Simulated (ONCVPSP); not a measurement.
# Cu: generating and testing an ONCV potential

Do these settings give a usable potential? It is generated, then checked for transferability, scattering, ghosts and hardness.

The numbers are computed with ONCVPSP 4.0.1 (PBE, scalar-relativistic, spin-unpolarised reference atom).

## (1) The design

Typed settings, in words:

| Quantity | Value |
| --- | --- |
| element | copper (Cu, Z = 29) |
| type | optimised norm-conserving Vanderbilt (ONCV) |
| frozen core | [Ar] |
| valence charge | 11 |
| reference configuration | 3d10 4s1 |
| partial waves | 4s: rc 2.15 bohr, ncon 4, nbas 8, qcut 3.4 1/bohr, 2 projectors, debl 2.4 Ha; p scattering state at 0.04 Ha: rc 1.80 bohr, ncon 3, nbas 7, qcut 4.3 1/bohr, 2 projectors, debl 0.5 Ha; 3d: rc 1.00 bohr, ncon 3, nbas 7, qcut 12.7 1/bohr, 2 projectors, debl 0.9 Ha |
| local potential | polynomial inside 0.75 bohr (lpopt 5, dvloc0 -1 Ha) |
| core correction | Teter function, fcfact 3.75, rcfact 1 |

The nodes and maxima of the atom's own shells, from an earlier all-electron run, set the scale for the radii.

All-electron outer shells of the reference configuration (PBE, scalar-relativistic, ld1.x):

```json
{"shell": "3p", "level (eV)": "-72.14", "outermost node (bohr)": "0.26", "outermost maximum (bohr)": "0.62"}
{"shell": "3d", "level (eV)": "-5.04", "outermost node (bohr)": "–", "outermost maximum (bohr)": "0.60"}
{"shell": "4s", "level (eV)": "-4.61", "outermost node (bohr)": "0.89", "outermost maximum (bohr)": "2.27"}
{"shell": "4p", "level (eV)": "-0.70", "outermost node (bohr)": "0.97", "outermost maximum (bohr)": "3.65"}
```

## (2) The generation run

Input file Cu.dat:

```
# ATOM AND REFERENCE CONFIGURATION
# atsym  z   nc   nv     iexc    psfile
  Cu 29.00    5    2        4      upf
#
#   n    l    f
    1    0    2.00
    2    0    2.00
    2    1    6.00
    3    0    2.00
    3    1    6.00
    3    2   10.00
    4    0    1.00
#
# PSEUDOPOTENTIAL AND OPTIMIZATION
# lmax
    2
#
#   l,   rc,      ep,       ncon, nbas, qcut
    0    2.15    0.00    4    8    3.40
    1    1.80    0.04    3    7    4.30
    2    1.00    0.00    3    7   12.70
#
# LOCAL POTENTIAL
# lloc, lpopt,  rc(5),   dvloc0
    4    5    0.75   -1.00
#
# VANDERBILT-KLEINMAN-BYLANDER PROJECTORs
# l, nproj, debl
    0    2    2.40
    1    2    0.50
    2    2    0.90
#
# MODEL CORE CHARGE
# icmod, fcfact, rcfact
    3    3.75    1.00
#
# LOG DERIVATIVE ANALYSIS
# epsh1, epsh2, depsh
   -2.00    5.00    0.02
#
# OUTPUT GRID
# rlmax, drl
    6.00    0.01
#
# TEST CONFIGURATIONS
# ncnf
    4
# nvcnf
#   n    l    f
    2
    3    2   10.00
    4    0    0.00
#
    2
    3    2    9.00
    4    0    0.00
#
    2
    3    2    8.00
    4    0    0.00
#
    3
    3    2   10.00
    4    0    0.00
    4    1    1.00
#
```

On the command line:

```
oncvpsp.x < Cu.dat > Cu.out
```

What the program wrote to Cu.out (without the consistency checks and plot data):

```text
ONCVPSP  (Optimized Norm-Conservinng Vanderbilt PSeudopotential)
scalar-relativistic version 4.0.1

#   n    l    f        energy (Ha)
    1    0    2.00    -3.2527452E+02
    2    0    2.00    -3.9045224E+01
    2    1    6.00    -3.3698282E+01
    3    0    2.00    -4.2152924E+00
    3    1    6.00    -2.6512387E+00
    3    2   10.00    -1.8516466E-01
    4    0    1.00    -1.6941097E-01

Reference configufation results
  iterations    31
  all-electron total energy (Ha)   -1.65484922D+03

Begin loop to  construct optimized pseudo wave functions
and semi-local pseudopoentials for all angular momenta

   Wellstate for l =  0  n =  6
     eigenvalue =   2.2306
     asymptotic potential =   2.7306
     half-point radius =  3.9918

Calculating optimized projector #   1

 for l=   0

    Fraction of norm inside rc  0.288668
    Optimizing pswf for qcut=   3.40 a_B^-1,  ecut=   5.78 Ha
    Residual kinetic energy error=  3.32D-04 Ha

    Energy error per electron        Cutoff
         Ha          eV             Ha
         0.01000     0.27211        2.89
         0.00100     0.02721        4.92
         0.00010     0.00272       11.65
         0.00001     0.00027       34.59

Calculating optimized projector #   2

 for l=   0

    Fraction of norm inside rc  0.133796
    Optimizing pswf for qcut=   3.40 a_B^-1,  ecut=   5.78 Ha
    Residual kinetic energy error=  1.06D-02 Ha

    Energy error per electron        Cutoff
         Ha          eV             Ha
         0.01000     0.27211        5.75
         0.00100     0.02721       10.65
         0.00010     0.00272       28.10
         0.00001     0.00027       44.56

   Wellstate for l =  1  n =  4
     eigenvalue =   0.0400
     asymptotic potential =   0.5400
     half-point radius =  6.4919

   Wellstate for l =  1  n =  5
     eigenvalue =   0.5400
     asymptotic potential =   1.0400
     half-point radius =  6.0014

Calculating optimized projector #   1

 for l=   1

    Fraction of norm inside rc  0.076311
    Optimizing pswf for qcut=   4.30 a_B^-1,  ecut=   9.24 Ha
    Residual kinetic energy error=  7.98D-05 Ha

    Energy error per electron        Cutoff
         Ha          eV             Ha
         0.01000     0.27211        0.93
         0.00100     0.02721        3.15
         0.00010     0.00272        6.75
         0.00001     0.00027       53.58

Calculating optimized projector #   2

 for l=   1

    Fraction of norm inside rc  0.096791
    Optimizing pswf for qcut=   4.30 a_B^-1,  ecut=   9.24 Ha
    Residual kinetic energy error=  1.77D-03 Ha

    Energy error per electron        Cutoff
         Ha          eV             Ha
         0.01000     0.27211        1.67
         0.00100     0.02721       12.10
         0.00010     0.00272       60.04
         0.00001     0.00027       89.42

   Wellstate for l =  2  n =  4
     eigenvalue =   0.7148
     asymptotic potential =   1.2148
     half-point radius =  3.8802

Calculating optimized projector #   1

 for l=   2

    Fraction of norm inside rc  0.597263
    Optimizing pswf for qcut=  12.70 a_B^-1,  ecut=  80.60 Ha
    Residual kinetic energy error=  2.23D-04 Ha

    Energy error per electron        Cutoff
         Ha          eV             Ha
         0.01000     0.27211       62.79
         0.00100     0.02721       73.43
         0.00010     0.00272      135.44

Calculating optimized projector #   2

 for l=   2

    Fraction of norm inside rc  0.077255
    Optimizing pswf for qcut=  12.70 a_B^-1,  ecut=  80.60 Ha
    Residual kinetic energy error=  5.22D-05 Ha

    Energy error per electron        Cutoff
         Ha          eV             Ha
         0.01000     0.27211       54.66
         0.00100     0.02721       67.76
         0.00010     0.00272       77.80
         0.00001     0.00027      119.37

Construct Vanderbilt / Kleinmman-Bylander projectors

B matrix Hermiticity error, ll=   0
   1   2   -9.5240E-05

  Orthonormal projector coefficients  1.0788E+01  7.5848E-01

B matrix Hermiticity error, ll=   1
   1   2    9.8327E-06

  Orthonormal projector coefficients  2.3530E+01  2.8041E+00

B matrix Hermiticity error, ll=   2
   1   2    1.0223E-04

  Orthonormal projector coefficients -9.6631E+00 -3.8950E+00

Model core correction analysis
  based on d2Exc/dn_idn_j

d2excae - all-electron derivatives

   -2.460790D-02   -7.274296D-03
   -7.272240D-03   -3.482237D-02

d2excps - pseudofunction derivatives with no core correction

   -3.970807D-02   -7.778222D-03
   -7.775607D-03   -3.582805D-02

rms 2nd derivative error    7.575187E-03

rmatch, rhocmatch    0.9005    9.3318

Teter function model core charge with specified parameters

d2excps - pseudofunction derivatives with core correction

   -3.541847D-02   -7.752672D-03
   -7.750054D-03   -3.582186D-02

rms 2nd derivative error    5.438854E-03

Pseudoatom total energy  -49.303369

Diagnostic tests using Vanderbilt-Kleinman-Bylander pseudopotentials
  1 or more projectors used as specified by nproj input data

   l    rcore       rmatch      e in        delta e   norm test  slope test

   0   2.1568015   2.2222867  -0.1694110  -0.0000005   1.0000151   0.9999785
   0   2.1568015   2.2222867   2.2305890   0.0000112   1.0001858   1.0001858

   1   1.8024813   1.8572085   0.0400000  -0.0002381   0.9991653   0.9991653
   1   1.8024813   1.8572085   0.5400000   0.0003040   0.9997011   0.9997011

   2   1.0029254   1.0333764  -0.1851647  -0.0001994   1.0000606   0.9997365
   2   1.0029254   1.0333764   0.7148353  -0.0001273   1.0002427   1.0002427

 Testing for bound ghosts
   n   l    E NL Schr. Eq   E Basis Diag.   E Cutoff

       0                       -7.642136     55.99  WARNING - GHOST(-)
   1   0       -0.169411       -0.160594     55.99

       1                       -0.131683     67.42  WARNING - GHOST(-)

   3   2       -0.185364       -0.160274    256.30

 Testing for highly-localized positive-energy ghosts
       l    <radius>/rc     E Basis Diag.   E Cutoff

       1        0.973521       20.733119     67.42  WARNING - GHOST(+)

       1        0.968175       38.855963     67.42  WARNING - GHOST(+)

       1        0.871642       64.284852     67.42  WARNING - GHOST(+)

Test configuration 0

   n   l     f        eae           eps        diff
   1   0  2.0000 -325.27451999
   2   0  2.0000  -39.04522397
   2   1  6.0000  -33.69828223
   3   0  2.0000   -4.21529237
   3   1  6.0000   -2.65123870
   3   2 10.0000   -0.18516466   -0.18536404   -1.99D-04
   4   0  1.0000   -0.16941097   -0.16941146   -4.89D-07

    Total energies and differences
      AE_ref= -1.65484922D+03  AE_tst= -1.65484922D+03  dif=  0.00D+00
      PS_ref= -4.93033686D+01  PS_tst= -4.93033686D+01  dif= -9.95D-14
      PSP excitation error=  9.95D-14

Test configuration 1

psatom: WARNING lschvkbb convergence error n,l,iter=   3   2  47
ea(ii),et,emin,emax -4.537411E-01 -4.604695E-01 -4.606707E-01 -4.604695E-01
run_config: WARNING for fully non-local PS atom, stg. 1
 WARNING no output for configuration 2

Test configuration 2

psatom: WARNING lschvkbb convergence error n,l,iter=   3   2  31
ea(ii),et,emin,emax -6.356270E-01 -6.543838E-01 -6.543838E-01 -6.541768E-01
run_config: WARNING for fully non-local PS atom, stg. 1
 WARNING no output for configuration 3

Test configuration 3

psatom: WARNING lschvkbb convergence error n,l,iter=   3   2   3
ea(ii),et,emin,emax -1.853640E-01 -2.039004E-01 -2.039004E-01 -2.039004E-01
run_config: WARNING for fully non-local PS atom, stg. 1
 WARNING no output for configuration 4

Test configuration 4

psatom: WARNING lschvkbb convergence error n,l,iter=   3   2  47
ea(ii),et,emin,emax -4.537411E-01 -4.604695E-01 -4.606707E-01 -4.604695E-01
run_config: WARNING for fully non-local PS atom, stg. 1
 WARNING no output for configuration 5
```

Run time: 5.2 s. Hardware: 1 thread of Intel Xeon Platinum 8375C at 2.90GHz, shared host.

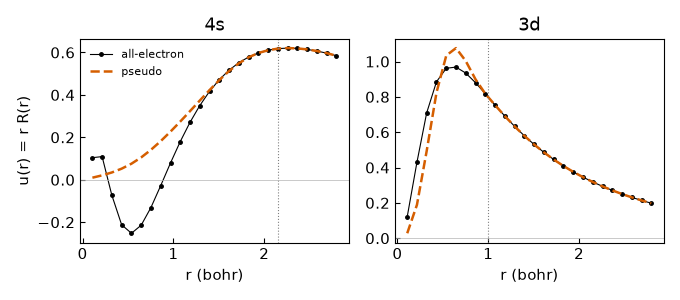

All-electron and pseudo partial waves (4s, 3d), with the matching radii dotted. The curves join 26 sampled radii, too few to resolve the innermost nodes.

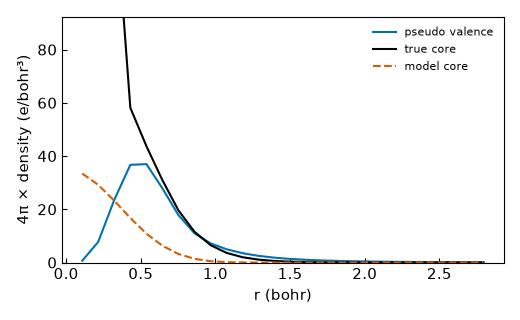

Valence density, true core and model core. The true core is left out near the nucleus, where the program caps it.

## (3) Transferability, from the output's test configurations

4 tests gave no usable energy difference (3d10 4s0; 3d9 4s0; 3d8 4s0; 3d10 4s0 4p1).

## (4) Scattering by logarithmic derivatives

Taken from the files of the generation run. The phase is arctan(r·R′/R) of the radial function R, unwrapped, with energies in Ha. A pole is an energy at which the radial function vanishes at the test radius. The pseudo phase is shifted by a multiple of π to meet the all-electron one at the reference energy. Levels narrower than the energy grid can be missing from the poles. The last column is the largest difference on the grid between −0.5 and +0.5 Ha.

| channel | radius (bohr) | reference (Ha) | poles AE | poles PS | window around the reference with phases within 0.05 rad (Ha) | largest difference near zero (rad) |
| --- | --- | --- | --- | --- | --- | --- |
| s | 2.18 | -0.17 | 1.37 | 1.36 | below 3.4 | 0.000 |
| p | 1.82 | 0.04 | 3.59 | -0.17, 3.56 | -0.2 to 4.7 | 3.136 |
| d | 1.01 | -0.19 | 1.93 | 1.93 | the whole range | 0.000 |

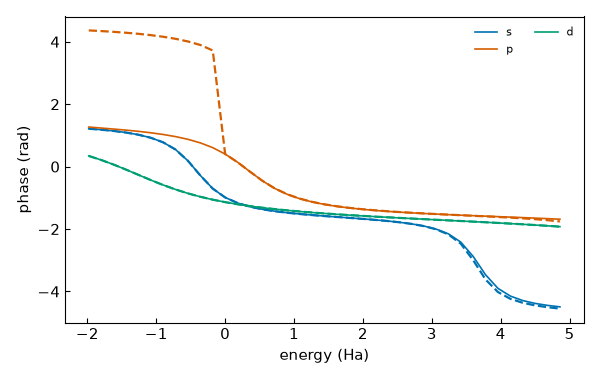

All-electron (solid) and pseudo (dashed) phases against energy.

## (5) Convergence and ghost test

From the same output: the cutoffs (Ha) at which the residual kinetic energy of the hardest occupied pseudo-wave falls to 1 and 0.1 mHa per electron are 73 Ha and 135 Ha.

The program's own ghost test: GHOST(-) flagged for s at -208.0 eV, p at -3.6 eV; GHOST(+) flagged for p at 564.2 eV, p at 1057.3 eV, p at 1749.3 eV.

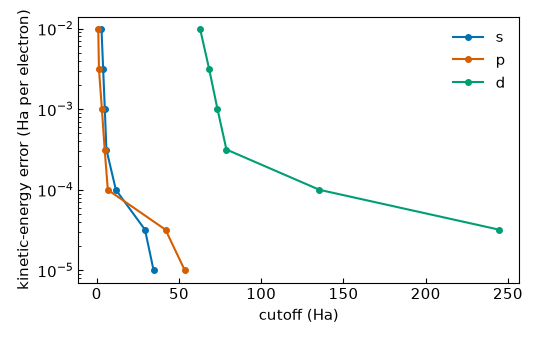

Convergence profile of the first projector's wave in each channel.

## (6) Results

```
                                                quantity                                                                value
  cutoffs for 1 and 0.1 mHa per electron, occupied waves                                                     73 Ha and 135 Ha
                                            bound ghosts                                       s at -207.95 eV, p at -3.58 eV
                                          GHOST(+) flags  p at 564 eV, p at 1057 eV (1 near or above the test basis's cutoff)
                                     configuration tests                                          no usable energy difference
largest phase difference near zero energy, channels read                                                            3.136 rad
 rms error of d²Exc/dn², without and with the model core                                                    7.58 and 5.44 mHa
```

In words: It has a bound ghost (s, p), a state that the atom doesn't have, and that rules the file out. Of the tests 4 gave no usable energy difference, which is a warning in itself. The potential is very hard: the looser tolerance needs 73 Ha. At the looser tolerance the 3d wave is the slowest; 4s needs 5 Ha. Near zero energy the largest phase difference among the channels read is 3.14 rad, in the p channel. A step near π is an extra or missing state, not a misfit of shape. The pseudo curves have a pole with no partner nearby in the atom's: p at -0.17 Ha. The program also flags highly localised states, GHOST(+) (p). All of this concerns the isolated atom, not yet a solid.
